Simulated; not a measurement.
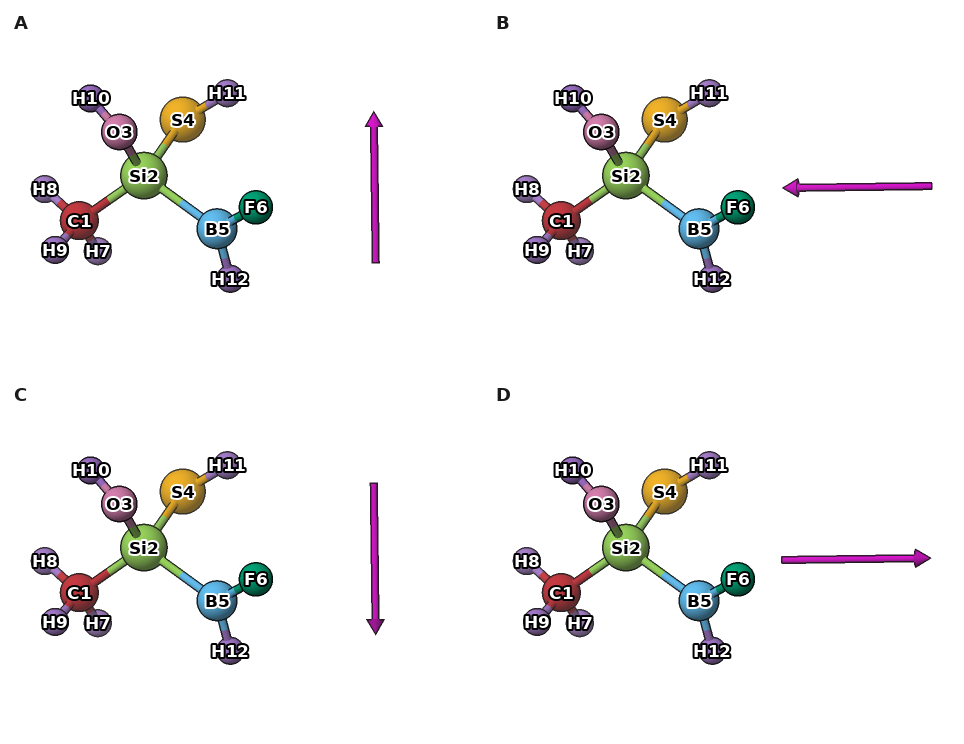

The same molecule four times, each with an arrow. Computed geometry: PBE0-D4/def2-TZVP optimisation. No frequency run is at hand to confirm it as a minimum. Properties computed with RKS PBE0-D4/def2-TZVP.

> Which arrow points along the dipole moment, from the negative to the positive end?

B. The dipole moment is 1.66 D; it points from the side of F6 to the side of H8 (the outermost atoms at the two ends).

Time and hardware: the PBE0-D4/def2-TZVP relaxation behind this (12 atoms in its input) took 25 s (wall time) on one NVIDIA H100 GPU, with 2 threads of AMD EPYC 7R13. The host and GPU were shared, and the program was a development build.
